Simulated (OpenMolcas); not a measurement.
## Single-point calculation, with input and output: NH3

The run: single-point calculation of NH3, SMILES N. Method and program: CASSCF/STO-3G (OpenMolcas 26.06).

A bond length was changed on purpose from its optimised value.

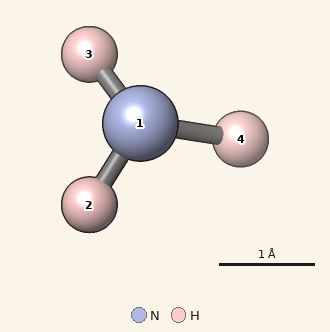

Fig. 1: The structure (ball-and-stick view, seen at a tilt; atoms are numbered from 1 in the order of the input). Bond lengths as drawn: H–N 1.01 to 1.27 Å.

Key numbers

| quantity | value |
| --- | --- |
| outcome | converged |
| total energy | −55.444996 hartree |
| CASSCF energy | −55.444996 hartree |
| basis functions | 8 |
| hardware | 1 thread of Arm Neoverse V2, 24 GiB of memory available, shared host |
| wall time | 1.5 s |
| peak memory | 0.37 GiB |

Notes

The record of the run, not the program, notes: an active orbital turned away from the chosen space.

Input
```
&gateway
  baslib = $CurrDir
  coord
  4
  angstrom
  N       -0.204111       0.223269       0.323952
  H        0.356269      -0.328021       0.962202
  H       -1.021681      -0.328141       0.094112
  H        0.466920       0.354280      -0.741200
  basis = STO-3G
  group = NoSym

&seward

&rasscf
  fileorb = $CurrDir/step1.ScfOrb
  spin = 1
  nactel = 2 0 0
  inactive = 4
  ras2 = 2
  orblisting = Nothing
```

Launched with:
```bash
export MOLCAS_MEM=1860
pymolcas step2.input > step2.log
```

What the program printed
```
--- Start Module: gateway ---

                                              &GATEWAY

                       available to each process: 1.9 GB of memory, 1 thread

 Basis Set     1 Label: N.STO-3G
 Basis set is read from library:.
 basistype.tbl is not found

 Basis Set     2 Label: H.STO-3G
 Basis set is read from library:.
 basistype.tbl is not found

++    Symmetry information:
      ---------------------

                    Character Table for C1

                             E
                    a        1  x, y, xy, Rz, z, xz, Ry, yz, Rx, I
--

++    Basis set information:
      ----------------------

      Basis set label: N.STO-3G.........

      Electronic valence basis set:
      ------------------
      Associated Effective Charge   7.000000 au
      Associated Actual Charge      7.000000 au
      Nuclear Model: Point charge

      Shell  nPrim  nBasis  Cartesian Spherical Contaminant
         s       6       2        X
         p       3       1        X

      Basis set label: H.STO-3G.........

      Electronic valence basis set:
      ------------------
      Associated Effective Charge   1.000000 au
      Associated Actual Charge      1.000000 au
      Nuclear Model: Point charge

      Shell  nPrim  nBasis  Cartesian Spherical Contaminant
         s       3       1        X
--

++    Molecular structure info:
      -------------------------

                    ************************************************
                    **** Cartesian Coordinates / bohr, angstrom ****
                    ************************************************

     Center  Label                x              y              z                     x              y              z
        1      N1              -0.385714       0.421917       0.612181             -0.204111       0.223269       0.323952
        2      H2               0.673251      -0.619870       1.818298              0.356269      -0.328021       0.962202
        3      H3              -1.930697      -0.620097       0.177846             -1.021681      -0.328141       0.094112
        4      H4               0.882351       0.669492      -1.400665              0.466920       0.354280      -0.741200

                    ***************************************
                    *    InterNuclear Distances / bohr    *
                    ***************************************

               1 N1            2 H2            3 H3            4 H4
    1 N1       0.000000
    2 H2       1.913491        0.000000
    3 H3       1.913482        3.077601        0.000000
    4 H4       2.391825        3.473889        3.473899        0.000000

                    *******************************************
                    *    InterNuclear Distances / angstrom    *
                    *******************************************

               1 N1            2 H2            3 H3            4 H4
    1 N1       0.000000
    2 H2       1.012576        0.000000
    3 H3       1.012571        1.628596        0.000000
    4 H4       1.265700        1.838303        1.838308        0.000000

                    **************************************
                    *    Valence Bond Angles / degree    *
                    **************************************
                          Atom centers                 Phi
                      2 H2       1 N1       3 H3       107.06
                      2 H2       1 N1       4 H4       107.06
                      3 H3       1 N1       4 H4       107.06
--

            Nuclear Potential Energy             11.14377433 au

--- Stop Module: gateway /rc=_RC_ALL_IS_WELL_ ---

--- Start Module: seward ---

                                              &SEWARD

                       available to each process: 1.9 GB of memory, 1 thread

               SEWARD will generate:
                  Multipole Moment integrals up to order  2
                  Kinetic Energy integrals
                  Nuclear Attraction integrals (point charge)
                  One-Electron Hamiltonian integrals
                  Velocity integrals
                  Orbital angular momentum around ( -0.3394   0.3132   0.5387 )
                  Velocity quadrupole around ( -0.3394   0.3132   0.5387 )
                  Two-Electron Repulsion integrals

                   Integrals are discarded if absolute value <: 1.00E-14
                   Integral cutoff threshold is set to       <: 1.00E-16

            Nuclear Potential Energy             11.14377433 au

      Basis set specifications :
      Symmetry species         a
      Basis functions            8

--- Stop Module: seward /rc=_RC_ALL_IS_WELL_ ---

--- Start Module: rasscf ---

                                              &RASSCF

                       available to each process: 1.9 GB of memory, 1 thread

      Header of the ONEINT file:
      --------------------------

      OrdInt status: non-squared

      Cartesian coordinates in angstrom:
      -----------------------------------------------------
      No.  Label        X            Y            Z
      -----------------------------------------------------
       1   N1        -0.20411100   0.22326900   0.32395200
       2   H2         0.35626900  -0.32802100   0.96220200
       3   H3        -1.02168100  -0.32814100   0.09411200
       4   H4         0.46692000   0.35428000  -0.74120000
      -----------------------------------------------------
      Nuclear repulsion energy =   11.14377433

++    Wave function specifications:
      -----------------------------

      Number of closed shell electrons           8
      Number of electrons in active shells       2
      Max number of holes in RAS1 space          0
      Max nr of electrons in RAS3 space          0
      Number of inactive orbitals                4
      Number of active orbitals                  2
      Number of secondary orbitals               2
      Spin quantum number                      0.0
      State symmetry                             1
--

++    Orbital specifications:
      -----------------------

      Symmetry species                           1
                                                 a
      Frozen orbitals                            0
      Inactive orbitals                          4
      Active orbitals                            2
      RAS1 orbitals                              0
      RAS2 orbitals                              2
      RAS3 orbitals                              0
      Secondary orbitals                         2
      Deleted orbitals                           0
      Number of basis functions                  8
--

++    CI expansion specifications:
      ----------------------------

      Number of CSFs                             3
      Number of spin combinations                3
      Number of determinants                     4
      Number of root(s) required                 1
      Root chosen for geometry opt.              1
      CI root used                               1

      highest root included in the CI            1
      max. size of the explicit Hamiltonian      3
--

++    Optimization specifications:
      ----------------------------

      RASSCF algorithm: Conventional
      Maximum number of macro iterations       200
      Maximum number of SX iterations          100
      Threshold for RASSCF energy            1.000E-08
      Threshold for max MO rotation          1.000E-01
      Threshold for max BLB element          1.000E-04
      Level shift parameter                  5.000E-01
      Make Quasi-Newton update
--

      The MO-coefficients are taken from the file:
      step1.ScfOrb
      Title: SCF orbitals

      Total molecular charge    0.00

      ************************************************************************************************************************
      *                                            Wave function control section                                             *
      ************************************************************************************************************************

                                         RASSCF iterations: Energy and convergence statistics
                                         ----------------------------------------------------

          iter iter root      energy       change     param      element    value   shift minimum  type update hh:mm:ss
 Nr of preliminary CI iterations:   1
        1   1    6    1   -55.41576144    0.00E+00  -5.72E-01*   4   5 1 -4.43E-03*  0.00   0.00    SX    NO    0:00:00
        2   1   10    1   -55.43471355   -1.90E-02*  2.35E-01*   4   6 1  1.95E-02*  0.00   0.00    SX    NO    0:00:00
        3   1    7    1   -55.44210172   -7.39E-03*  1.07E-01*   4   5 1 -9.66E-03*  0.00   0.00    SX    NO    0:00:00
        4   1    7    1   -55.44396047   -1.86E-03*  5.57E-02    4   5 1 -5.33E-03*  0.00   0.00    SX    NO    0:00:00
        5   1    6    1   -55.44457067   -6.10E-04*  7.06E-02    4   6 1 -4.74E-03*  0.00   2.50    LS   YES    0:00:00
        6   1    6    1   -55.44492445   -3.54E-04*  1.73E-02    4   6 1 -6.08E-03*  0.00   1.25    QN   YES    0:00:00
        7   1    6    1   -55.44498580   -6.14E-05*  7.49E-03    4   6 1 -2.72E-03*  0.00   1.44    LS   YES    0:00:00
        8   1    6    1   -55.44499206   -6.26E-06*  4.97E-03    4   6 1 -1.28E-03*  0.00   1.01    QN   YES    0:00:00
        9   1    5    1   -55.44499547   -3.41E-06*  1.00E-03    4   6 1 -2.54E-04*  0.00   1.22    QN   YES    0:00:00
       10   1    4    1   -55.44499560   -1.33E-07*  8.81E-05    5   7 1 -2.78E-05   0.00   1.04    QN   YES    0:00:00
       11   1    4    1   -55.44499561   -3.42E-09  -8.36E-05    5   7 1 -9.55E-06   0.00   1.74    QN   YES    0:00:00
      Convergence after 11 iterations
       12   1    4    1   -55.44499561   -1.32E-09  -8.36E-05    4   7 1 -6.25E-06   0.00   1.74    QN   YES    0:00:00

      ************************************************************************************************************************
                                                      Wave function printout:
                       occupation of active orbitals, and spin coupling of open shells (u,d: Spin up or down)
      ************************************************************************************************************************

      Note: transformation to natural orbitals
      has been made, which may change the order of the CSFs.

      printout of CI-coefficients larger than  0.05 for root  1
      energy=     -55.444996
      conf/sym  11     Coeff  Weight
             1  20   0.98654 0.97327
             3  02  -0.16349 0.02673

      Natural orbitals and occupation numbers for root  1
      sym 1:   1.946542   0.053458

      ************************************************************************************************************************
      *                                                    Final results                                                     *
      ************************************************************************************************************************

++    Final optimization conditions:
      ------------------------------

      Average CI energy                             -55.44499561
      RASSCF energy for state  1                    -55.44499561
      Super-CI energy                                -0.00000000
      RASSCF energy change                           -0.00000000
      Max change in MO coefficients              -1.023E-04
      Max non-diagonal density matrix element    -8.364E-05
      Maximum BLB matrix element                 -6.255E-06
      (orbital pair   4,   7 in symmetry   1)
      Norm of electronic gradient            8.954E-06
--

      Final state energy(ies):
      ------------------------

::    RASSCF root number  1 Total energy:    -55.44499561
      Von Neumann Entropy (Root   1) =  0.17771

      Mulliken population analysis for root number:  1
      -----------------------------------------------

++    Molecular charges:
      ------------------

      Mulliken charges per centre
      ---------------------------

                N1      H2      H3      H4
      Total    7.3916  0.8449  0.8449  0.9187

      N-E     -0.3916  0.1551  0.1551  0.0813

      Total electronic charge=   10.000000

      Total            charge=   -0.000000
--

      Expectation values of various properties for root number:  1
      -----------------------------------------------------------

++    Molecular properties:
      ---------------------

      Charge (e):
                      =   -0.0000
      Dipole Moment (debye):
      Origin of the operator (angstrom)=   -0.1796    0.1658    0.2851
                   X=  3.1945E-01               Y= -1.6190E+00               Z= -5.0684E-01           Total=  1.7263E+00
      Quadrupole Moment (debye*angstrom):
      Origin of the operator (angstrom)=   -0.1796    0.1658    0.2851
                  XX= -6.0233E+00              XY=  3.6590E-01              XZ=  6.9111E-02              YY= -7.2543E+00
                  YZ= -5.8063E-01              ZZ= -6.0894E+00
      In traceless form (debye*angstrom)
                  XX=  6.4853E-01              XY=  5.4885E-01              XZ=  1.0367E-01              YY= -1.1979E+00
                  YZ= -8.7095E-01              ZZ=  5.4942E-01
--

      Average orbitals are written to the RASORB file
      Natural orbitals for root   1 are written to the RASORB.1 file
      Spin density orbitals for root   1 are written to the SPDORB.1 file

--- Stop Module: rasscf /rc=_RC_ALL_IS_WELL_ ---

.##################.
.# Happy landing! #.
.##################.

    Timing: Wall=1.29 User=0.92 System=0.29
```
